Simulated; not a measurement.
**Au wire along [110], 2 atoms a period: bands by functional and under strain**

What gap, if any, does the Au wire along [110], 2 atoms a period have, and how does it change with the functional and under strain?

Calculated with an electronic-structure code; DFT PBE, plane waves, PAW; relaxation of a wire's period, in the first sound run; inputs show where later runs differ.

### Step 1. The starting structure

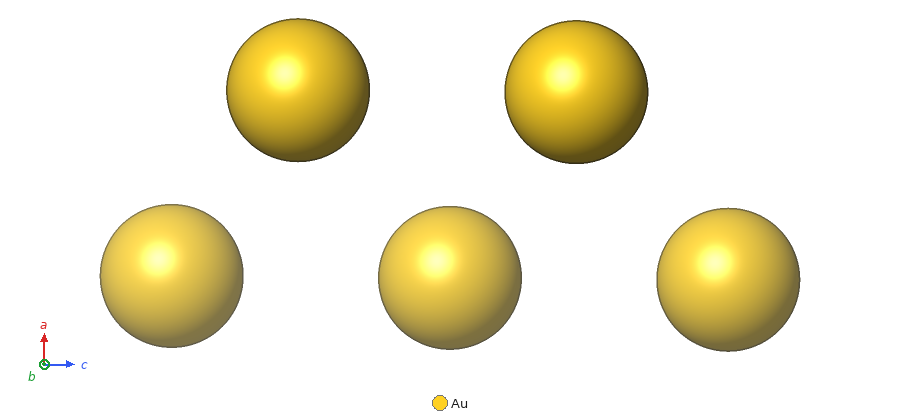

The starting structure, seen from the side, with the c axis across the page (gold yellow). 1×1×2 cells are drawn. Some periodic images of atoms are drawn too.

The cell holds 2 atoms: 2 Au. Cell: a = 8.880 Å, b = 8.271 Å, c = 2.942 Å, α = 90.0°, β = 90.0°, γ = 90.0°. Vacuum lies along a and b. The structure's axis is c.

### Step 2. The relaxed wire

Band widths follow the bond lengths, so the wire is relaxed first. The atoms and the third cell vector are free; the box across stays fixed as vacuum. A Fermi-Dirac smearing is set since the result may be a metal. The pressure printed is a third of the stress's trace over the whole box, vacuum included; only the stress along the axis is relaxed.

The input, input.yaml:

```yaml
crystal:
  lattice:
    - [8.88, 0.0, 0.0]
    - [0.0, 8.271, 0.0]
    - [0.0, 0.0, 2.9415642097]
  atoms:
    - { symbol: Au, position: [0.382882883, 0.41107484, 0.0] }
    - { symbol: Au, position: [0.617117117, 0.588898816, 0.5] }
kpoints:
  mp_grid: { grid: [1, 1, 28] }
scf:
  occupations: { method: fermi_dirac, width: 0.05 }
hamiltonian:
  xc: pbe
relax:
  cell: { fix: [a, b, alpha, beta, gamma] }
  max_steps: 60
```

Run with:

```
dft run input.yaml --threads 8 --pin off --max-ram 16384MiB --backend cpu --events-out ev --progress --plain --runs-dir out
```

Numbers of over 12 decimals in the logs are rounded to 6 here.

What it wrote:

```text
Engine: dft, aarch64-unknown-linux-gnu
Pseudopotentials: kind: paw
Pseudopotential: Au, paw, valence charge 19, recommended cutoff 420 eV (normal), Au.paw
Functional definition: PBE
  parameter kappa = 0.804
  parameter beta = 0.066725
  exchange = pbe_x(kappa = kappa, mu = beta*pi^2/3)
  correlation = pbe_c(beta = beta)
Crystal: 2 atoms, lattice volume = 216.048 Å³
Basis set: ecut = 420 eV, 4191 PW (Γ), exchange–correlation on 120×120×40 points (8 copies of the dense FFT grid, shifted against one another)
Bands: 23, of which v1, the nominal top of the filled ones, is band 19 counted from 1 (18 counted from 0)
Symmetry: 4 space group operations
Space group: P21/m (ITA 11), of the structure as read, at distance tolerance 6.0e-5 Å
k-points: 15 of 28
Non-local potential: Au, projectors of the file, l = 0: 3, l = 1: 2, l = 2: 2, l = 3: 1
PAW form: soft (Blöchl's): semilocal exchange-correlation on the pseudo side does not see the compensation charge
PAW one-centre angular grid: Au, 590 points (default); XC on 64 Gauss nodes
Initial density: superposition of atomic densities (neutral atoms: chi_scale 0, normalization atom), corrected by the library's trained network
Initial wavefunctions: pseudopotential atomic-orbital guess
Functional: x = pbe(κ = 0.804, μ = 0.219515), c = pbe(β = 0.066725)
SCF iter   1: F=—  HF=-26296.321066 eV  |F-HF|=—  |Δ(HF+E_count)|=         —  Δρ=1.56e-3  dr2=1.03e-2  ethr=1.77e-3  ⟨swp⟩=5.7  Hψ=1628  notcnv=0
preconditioner: auto → LDOS  [insulator: Δε(μ)=0.154 eV  Ē_g=6.158 eV  σ=0.050 eV  W_gap=0.65  n_scr=20 (ndim 8)  ℏωp=11.8 eV  f_vac=0.680  D(μ)=1.05/eV (n_scr^D=4)  ε∞_Penn≈4.7  β→1.0]
SCF iter   2: F=—  HF=-26296.323003 eV  |F-HF|=—  |Δ(HF+E_count)|=   1.94e-3  Δρ=1.62e-3  dr2=1.22e-2  ethr=2.70e-5  ⟨swp⟩=3.3  Hψ=836  notcnv=0  defer=2
SCF iter   3: F=—  HF=-26296.320494 eV  |F-HF|=—  |Δ(HF+E_count)|=   2.51e-3  Δρ=4.37e-4  dr2=1.10e-3  ethr=2.70e-5  ⟨swp⟩=2.0  Hψ=566  notcnv=0  defer=2
SCF iter   4: F=—  HF=-26296.320234 eV  |F-HF|=—  |Δ(HF+E_count)|=   2.60e-4  Δρ=1.16e-4  dr2=4.65e-5  ethr=2.90e-6  ⟨swp⟩=2.0  Hψ=509  notcnv=0  defer=2
SCF iter   5: F=—  HF=-26296.320184 eV  |F-HF|=—  |Δ(HF+E_count)|=   5.04e-5  Δρ=4.57e-5  dr2=6.36e-6  ethr=1.22e-7  ⟨swp⟩=2.2  Hψ=547  notcnv=0  defer=2
SCF iter   6: F=—  HF=-26296.320183 eV  |F-HF|=—  |Δ(HF+E_count)|=   9.48e-7  Δρ=1.07e-5  dr2=2.58e-7  ethr=1.67e-8  ⟨swp⟩=2.3  Hψ=521  notcnv=0  defer=2
SCF iter   7: F=-26296.320183 eV  HF=-26296.320183 eV  |F-HF|=1.39e-8  |Δ(HF+E_count)|=   1.54e-7  Δρ=1.89e-6  dr2=8.22e-9  ethr=2.63e-10  ⟨swp⟩=5.0  Hψ=1234  notcnv=0
SCF 1 converged in 7 iterations: F = -26296.320183 eV  dr2 = 8.22e-9
  greatest PAW one-centre occupation: 1.000 electrons in one spin orbital (limit 2), on the Au atom at site 1 (counted from 0), in its partial waves of l = 0
relax step   1: F+E_penalty+E_count = -26296.32018309 eV  Δ(F+E_penalty+E_count) = +0.000e0 eV  max|allowed force component| = 7.949e-1 eV/Å  Δτ_max = 0.0000 Å  P = -2.120 GPa  Ω = 216.048 Å³  fix = [a, b, alpha, beta, gamma]  reactions: a -1.215, b -0.638 GPa; gamma +0.872 GPa/rad  (7 SCF iters, dr2 threshold 1.00e-7 eV, accepted)
Crystal: 2 atoms, lattice volume = 205.481 Å³
Basis set: ecut = 420 eV, 4047 PW (Γ), exchange–correlation on 120×120×40 points (8 copies of the dense FFT grid, shifted against one another)
Initial density: handed on by an earlier stage of this run
Initial wavefunctions: those handed on with the density
iter 1 solved again at ethr=1.11e-4 eV; its pass at ethr=3.10e-3 eV (dr2=4.21e-2 eV) is discarded
SCF iter   1: F=—  HF=-26296.677785 eV  |F-HF|=—  |Δ(HF+E_count)|=         —  Δρ=5.09e-3  dr2=4.27e-2  ethr=1.11e-4  ⟨swp⟩=1.2  Hψ=2018  notcnv=0
preconditioner: auto → LDOS  [insulator: Δε(μ)=0.126 eV  Ē_g=6.642 eV  σ=0.050 eV  W_gap=0.56  n_scr=20 (ndim 8)  ℏωp=12.2 eV  f_vac=0.690  D(μ)=1.16/eV (n_scr^D=4)  ε∞_Penn≈4.3  β→1.0]
SCF iter   2: F=—  HF=-26296.676905 eV  |F-HF|=—  |Δ(HF+E_count)|=   8.81e-4  Δρ=4.10e-3  dr2=3.55e-2  ethr=1.11e-4  ⟨swp⟩=2.5  Hψ=647  notcnv=0
SCF iter   3: F=—  HF=-26296.668292 eV  |F-HF|=—  |Δ(HF+E_count)|=   8.61e-3  Δρ=6.29e-4  dr2=9.15e-4  ethr=9.34e-5  ⟨swp⟩=2.0  Hψ=598  notcnv=0
SCF iter   4: F=—  HF=-26296.668126 eV  |F-HF|=—  |Δ(HF+E_count)|=   1.66e-4  Δρ=1.31e-4  dr2=3.26e-5  ethr=2.41e-6  ⟨swp⟩=2.1  Hψ=547  notcnv=0
SCF iter   5: F=—  HF=-26296.668148 eV  |F-HF|=—  |Δ(HF+E_count)|=   2.24e-5  Δρ=5.23e-5  dr2=1.22e-5  ethr=8.58e-8  ⟨swp⟩=2.3  Hψ=554  notcnv=0
SCF iter   6: F=—  HF=-26296.668147 eV  |F-HF|=—  |Δ(HF+E_count)|=   7.99e-7  Δρ=1.53e-5  dr2=5.44e-7  ethr=3.22e-8  ⟨swp⟩=2.0  Hψ=510  notcnv=0
SCF iter   7: F=-26296.668148 eV  HF=-26296.668148 eV  |F-HF|=1.19e-8  |Δ(HF+E_count)|=   1.67e-7  Δρ=3.22e-6  dr2=2.52e-8  ethr=5.26e-10  ⟨swp⟩=5.0  Hψ=1275  notcnv=0
SCF 2 converged in 7 iterations: F = -26296.668148 eV  dr2 = 2.52e-8
relax step   2: F+E_penalty+E_count = -26296.66814763 eV  Δ(F+E_penalty+E_count) = -3.480e-1 eV  max|allowed force component| = 3.159e-1 eV/Å  Δτ_max = 0.1246 Å  P = -0.517 GPa  Ω = 205.481 Å³  energy of the carried Pulay correction = +5.755e-4 eV  fix = [a, b, alpha, beta, gamma]  reactions: a +0.476, b +0.212 GPa; gamma -0.320 GPa/rad  (7 SCF iters, dr2 threshold 2.00e-7 eV, accepted)
Crystal: 2 atoms, lattice volume = 194.944 Å³
Basis set: ecut = 420 eV, 3839 PW (Γ), exchange–correlation on 120×120×40 points (8 copies of the dense FFT grid, shifted against one another)
iter 1 solved again at ethr=2.31e-5 eV; its pass at ethr=3.10e-3 eV (dr2=8.76e-3 eV) is discarded
SCF iter   1: F=—  HF=-26296.778783 eV  |F-HF|=—  |Δ(HF+E_count)|=         —  Δρ=2.62e-3  dr2=8.47e-3  ethr=2.31e-5  ⟨swp⟩=2.7  Hψ=2252  notcnv=0
preconditioner: auto → Resta (q_TF=auto, 2.077 Å⁻¹)  ε∞=4.2  [insulator: Δε(μ)=0.220 eV  Ē_g=6.967 eV  σ=0.050 eV  W_gap=0.80  n_scr=24 (ndim 8)  ℏωp=12.5 eV  f_vac=0.685  D(μ)=0.52/eV (n_scr^D=0)  ε∞_Penn≈4.2  vacuum switching on, ρ_ref=3.5e-3 e/Å³]
SCF iter   2: F=—  HF=-26296.777236 eV  |F-HF|=—  |Δ(HF+E_count)|=   1.55e-3  Δρ=1.20e-3  dr2=9.80e-4  ethr=2.23e-5  ⟨swp⟩=2.3  Hψ=533  notcnv=0
SCF iter   3: F=—  HF=-26296.777206 eV  |F-HF|=—  |Δ(HF+E_count)|=   2.94e-5  Δρ=3.99e-4  dr2=1.48e-4  ethr=2.58e-6  ⟨swp⟩=1.7  Hψ=550  notcnv=0
SCF iter   4: F=—  HF=-26296.777235 eV  |F-HF|=—  |Δ(HF+E_count)|=   2.83e-5  Δρ=4.87e-5  dr2=3.97e-6  ethr=3.90e-7  ⟨swp⟩=2.5  Hψ=538  notcnv=0
SCF iter   5: F=-26296.777233 eV  HF=-26296.777233 eV  |F-HF|=3.56e-8  |Δ(HF+E_count)|=   1.64e-6  Δρ=8.06e-6  dr2=1.00e-7  ethr=5.26e-10  ⟨swp⟩=3.9  Hψ=1553  notcnv=0
SCF 3 converged in 5 iterations: F = -26296.777233 eV  dr2 = 1.00e-7
relax step   3: F+E_penalty+E_count = -26296.77723292 eV  Δ(F+E_penalty+E_count) = -1.091e-1 eV  max|allowed force component| = 6.693e-2 eV/Å  Δτ_max = 0.0467 Å  P = +0.095 GPa  Ω = 194.944 Å³  energy of the carried Pulay correction = +1.179e-3 eV  fix = [a, b, alpha, beta, gamma]  reactions: a +0.126, b +0.036 GPa; gamma -0.068 GPa/rad  (5 SCF iters, dr2 threshold 2.00e-7 eV, accepted)
[...]
relax step   4: F+E_penalty+E_count = -26296.77758259 eV  Δ(F+E_penalty+E_count) = -3.497e-4 eV  max|allowed force component| = 3.531e-2 eV/Å  Δτ_max = 0.0088 Å  P = -0.063 GPa  Ω = 195.315 Å³  energy of the carried Pulay correction = +1.157e-3 eV  fix = [a, b, alpha, beta, gamma]  reactions: a -0.039, b -0.047 GPa; gamma +0.049 GPa/rad  (5 SCF iters, dr2 threshold 2.00e-7 eV, accepted)
[...]
relax step   5: F+E_penalty+E_count = -26296.77783938 eV  Δ(F+E_penalty+E_count) = -2.568e-4 eV  max|allowed force component| = 2.647e-3 eV/Å  Δτ_max = 0.0193 Å  P = -0.002 GPa  Ω = 195.108 Å³  energy of the carried Pulay correction = +1.169e-3 eV  fix = [a, b, alpha, beta, gamma]  reactions: a +0.012, b -0.020 GPa; gamma +0.012 GPa/rad  (5 SCF iters, dr2 threshold 7.79e-8 eV, accepted)
[...]
relax step   6: F+E_penalty+E_count = -26296.77787592 eV  Δ(F+E_penalty+E_count) = -3.654e-5 eV  max|allowed force component| = 2.112e-3 eV/Å  Δτ_max = 0.0137 Å  P = +0.002 GPa  Ω = 195.110 Å³  energy of the carried Pulay correction = +1.169e-3 eV  fix = [a, b, alpha, beta, gamma]  reactions: a +0.017, b -0.017 GPa; gamma +0.008 GPa/rad  (8 SCF iters, accepted)
[...]
relax step   7: F+E_penalty+E_count = -26296.77791066 eV  Δ(F+E_penalty+E_count) = -3.473e-5 eV  max|allowed force component| = 1.280e-2 eV/Å  Δτ_max = 0.0530 Å  P = -0.012 GPa  Ω = 195.089 Å³  energy of the carried Pulay correction = +1.171e-3 eV  fix = [a, b, alpha, beta, gamma]  reactions: a -0.008, b -0.030 GPa; gamma +0.026 GPa/rad  (9 SCF iters, accepted)
[...]
relax step   8: F+E_penalty+E_count = -26296.77792578 eV  Δ(F+E_penalty+E_count) = -1.512e-5 eV  max|allowed force component| = 7.256e-4 eV/Å  Δτ_max = 0.0181 Å  P = -0.003 GPa  Ω = 195.139 Å³  energy of the carried Pulay correction = +1.168e-3 eV  fix = [a, b, alpha, beta, gamma]  reactions: a +0.014, b -0.016 GPa; gamma +0.009 GPa/rad  (6 SCF iters, dr2 threshold 1.02e-8 eV, accepted)
Basis set: ecut = 420 eV, 3847 PW (Γ), exchange–correlation on 120×120×36 points (8 copies of the dense FFT grid, shifted against one another)
Initial wavefunctions: pseudopotential atomic-orbital guess (no wavefunctions were taken with the density)
iter 1 solved again at ethr=4.20e-7 eV; its pass at ethr=3.10e-3 eV (dr2=1.60e-4 eV) is discarded
SCF iter   1: F=—  HF=-26296.776528 eV  |F-HF|=—  |Δ(HF+E_count)|=         —  Δρ=1.38e-4  dr2=5.55e-6  ethr=4.20e-7  ⟨swp⟩=3.3  Hψ=2539  notcnv=0
SCF iter   2: F=—  HF=-26296.776523 eV  |F-HF|=—  |Δ(HF+E_count)|=   5.75e-6  Δρ=6.82e-5  dr2=1.25e-6  ethr=1.46e-8  ⟨swp⟩=2.5  Hψ=579  notcnv=0
SCF iter   3: F=—  HF=-26296.776517 eV  |F-HF|=—  |Δ(HF+E_count)|=   5.71e-6  Δρ=9.61e-6  dr2=8.24e-8  ethr=3.28e-9  ⟨swp⟩=2.1  Hψ=560  notcnv=0
SCF iter   4: F=—  HF=-26296.776517 eV  |F-HF|=—  |Δ(HF+E_count)|=   3.13e-8  Δρ=2.64e-6  dr2=3.31e-9  ethr=2.17e-10  ⟨swp⟩=2.5  Hψ=631  notcnv=0
SCF iter   5: F=—  HF=-26296.776517 eV  |F-HF|=—  |Δ(HF+E_count)|=   5.54e-9  Δρ=1.88e-7  dr2=7.71e-11  ethr=8.72e-12  ⟨swp⟩=2.0  Hψ=512  notcnv=0
SCF iter   6: F=-26296.776517 eV  HF=-26296.776517 eV  |F-HF|=1.46e-11  |Δ(HF+E_count)|=  2.18e-11  Δρ=5.56e-8  dr2=7.92e-12  ethr=1.00e-12  ⟨swp⟩=6.7  Hψ=1703  notcnv=0
SCF 9 converged in 6 iterations: F = -26296.776517 eV  dr2 = 7.92e-12
relax step   9: F+E_penalty+E_count = -26296.77651707 eV  Δ(F+E_penalty+E_count) = +1.409e-3 eV  max|allowed force component| = 1.008e-3 eV/Å  Δτ_max = 0.0000 Å  P = -0.002 GPa  Ω = 195.139 Å³  fix = [a, b, alpha, beta, gamma]  reactions: a +0.015, b -0.016 GPa; gamma +0.007 GPa/rad  stress off target by 5.16e-3 GPa on what of the cell is left free  SCF on the basis re-selected at this cell (its energy is not comparable with the rows above)  (6 SCF iters)
basis re-selected at this cell: Δ(F+E_penalty+E_count) = +1.409e-3 eV, ΔP = +0.001 GPa vs the last step (what re-selecting the basis moved, of the pressure what is left beyond the Pulay correction that the steps carried, after the strain that the cell walked since its last selection, with what the two solves' SCF thresholds leave and, on support functions, any second-order correction that the steps lacked; it is no measure of the basis error at this ecutwfc). The dense FFT grid was sized anew with the basis: this SCF ran on 60×60×18 points, the steps before it on 60×60×20, so part of this shift can come from that change (see relax.cell in the input reference). [rest of the remark cut]
SCF converged after 6 iterations
Free energy (F): -26296.776517 eV
Harris-Foulkes:  -26296.776517 eV  (|F-HF|=1.46e-11)
Internal energy: -26296.771559 eV  (E = F + TS)
E sigma→0 (E₀):  -26296.774038 eV
Entropy (-TS):   -0.004958 eV (-2.479 meV/atom)
Fermi energy:    -1.132502 eV
--- Per-component energies (eV) ---
  E_band       = -1181.216639
  E_kinetic    = 1210.603162
  E_local      = -12915.749423  (includes V_loc(G=0)·N_el)
  E_nonlocal   = 149.206489
  E_hartree    = 5823.630404
  E_xc         = -453.274418
  E_vxc        = -546.286076  (∫ρ·V_xc dr)
  E_paw        = -19414.925628  (= ΣΔE_a)
  E_vpaw       = -726.254671  (= ΣTr[D̂ρ^β])
  E_aug_tail   = 0.002833  (compensation charges beyond the density's cutoff)
  E_ewald      = -696.264977
  E_smearing   = -0.004958  (= −TS)
  E_closure    = 0.000000  (closes the sum)
  Σ components = -26296.776517   (vs F -26296.776517, Δ=0.00e0)
--- Forces (eV/Å), atoms counted from 1 ---
  atom   1  Au    -0.00073292    -0.00100769    -0.00000000
  atom   2  Au     0.00073292     0.00100769     0.00000000
  max |Σ_I F_I| component: 0.00e0 eV/Å
--- Stress (GPa, compression-positive) ---
        0.014874      -0.007072      -0.000000
       -0.007072      -0.015728      -0.000000
       -0.000000      -0.000000      -0.005159
  P = ⅓ Tr σ = -0.0020 GPa (-0.020 kbar)
--- Relaxed structure (8 steps of the walk, 8 accepted, 1 SCFs on fresh bases) ---
  F+E_penalty+E_count = -26296.77651707 eV   max|allowed force component| = 1.008e-3 eV/Å   (the final SCF, on the basis selected at the relaxed cell)
  cell:  # Å, volume = 195.1392 Å³
    - [8.88, 0, 0]
    - [0, 8.271, 0]
    - [0, 0, 2.656889]
  atoms:
    - { symbol: Au, position: [0.394451, 0.409100, 0] }
    - { symbol: Au, position: [0.605549, 0.590874, 0.5] }
```

Wall time 5.7 s (8 threads of Arm Neoverse V1, shared host); peak memory 0.56 GiB; 40 s of CPU time.

The steps of the relaxation:

| step | energy less that of the first step (eV) | largest force component (eV/Å) | pressure (GPa) | volume (Å³) |
| --- | --- | --- | --- | --- |
| 1 | 0.0000 | 0.7949 | -2.12 | 216.05 |
| 2 | -0.3480 | 0.3159 | -0.52 | 205.48 |
| 3 | -0.4571 | 0.0669 | 0.09 | 194.94 |
| 4 | -0.4574 | 0.0353 | -0.06 | 195.32 |
| 5 | -0.4577 | 0.0026 | 0.00 | 195.11 |
| 6 | -0.4577 | 0.0021 | 0.00 | 195.11 |
| 7 | -0.4577 | 0.0128 | -0.01 | 195.09 |
| 8 | -0.4577 | 0.0007 | 0.00 | 195.14 |
| 9* | -0.4563 | 0.0010 | 0.00 | 195.14 |

Relaxation steps marked * repeat the geometry before them on a plane-wave basis chosen anew for their cell, so energy and pressure can jump there.

Forces are held to the 4 operations that the run works with; a distortion that breaks them can't arise in this run.

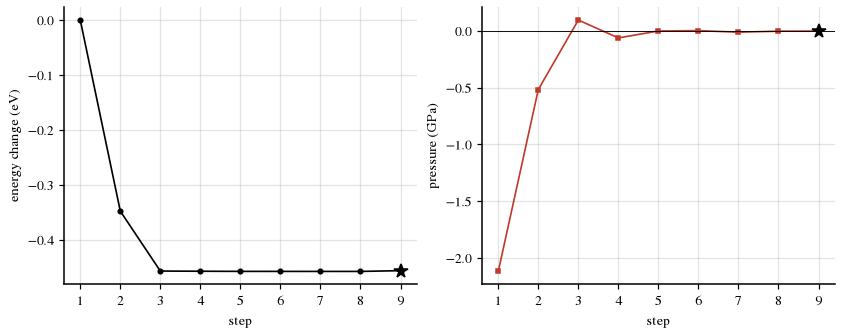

Energy and pressure along the relaxation. Stars mark steps on a basis chosen anew.

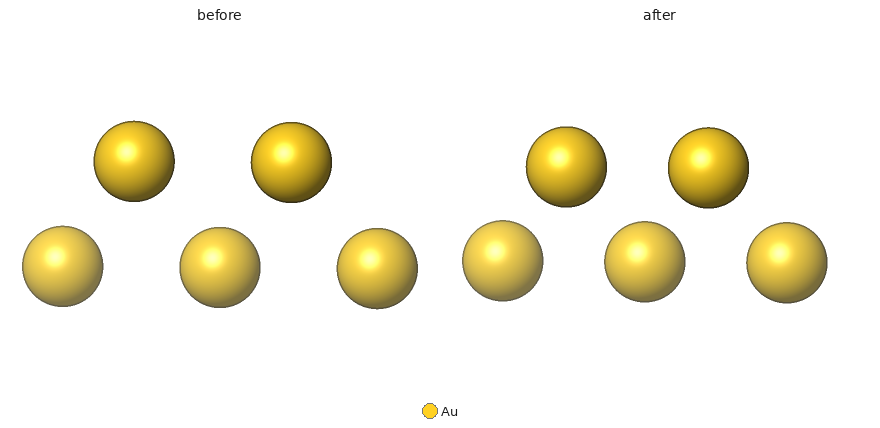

Before and after, at one scale.

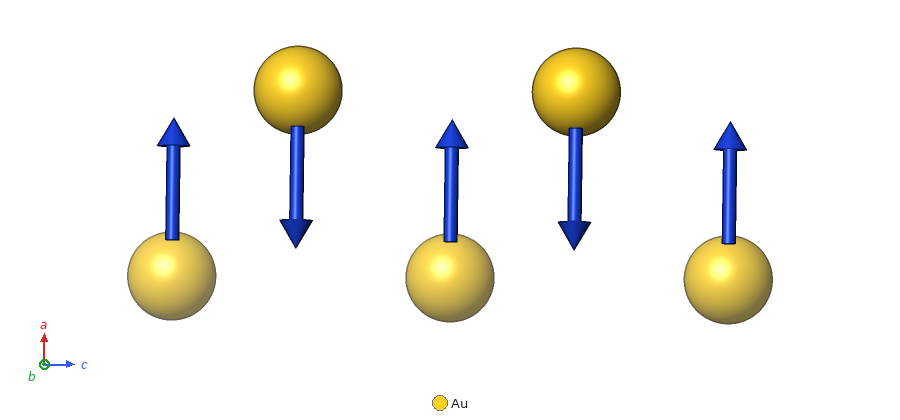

Displacements in the relaxation, exaggerated, measured against the changing cell; the longest in the cell stands for 0.10 Å. 1×1×2 cells are drawn. Some periodic images of atoms are drawn too.

| cell as run | before | after | change |
| --- | --- | --- | --- |
| c (Å) | 2.942 | 2.657 | -9.7 % |

The atoms that moved most (Å, along periodic axes as changes of fractional coordinates times the final cell, across vacuum about the mean position):

| atom | dx | dy | dz | length |
| --- | --- | --- | --- | --- |
| Au1 | 0.103 | -0.016 | 0.000 | 0.104 |
| Au2 | -0.103 | 0.016 | 0.000 | 0.104 |

Final coordinates:

```xyz
2
Lattice="8.8800 0.0000 0.0000 0.0000 8.2710 0.0000 0.0000 0.0000 2.6569" Properties=species:S:1:pos:R:3
Au    3.5027    3.3837    0.0000
Au    5.3773    4.8871    1.3284
```

This step gave:

```yaml
energy_at_zero_smearing: -26296.7740 eV
cell_length_along_the_wire: 2.657 Å
```

The cell's length comes to 2.657 Å with spin left out.

(Part 1 of 3 ends here.)

[Logs are printed without paths, hosts, clocks, repeated set-up lines and the standing remarks that a program may print on its own settings, such as how far it seeks lower states.]

[Hosts, paths, dates, database ids (printed as entryN), source tags and the programs' standing remarks are cut or masked in the printed files.]
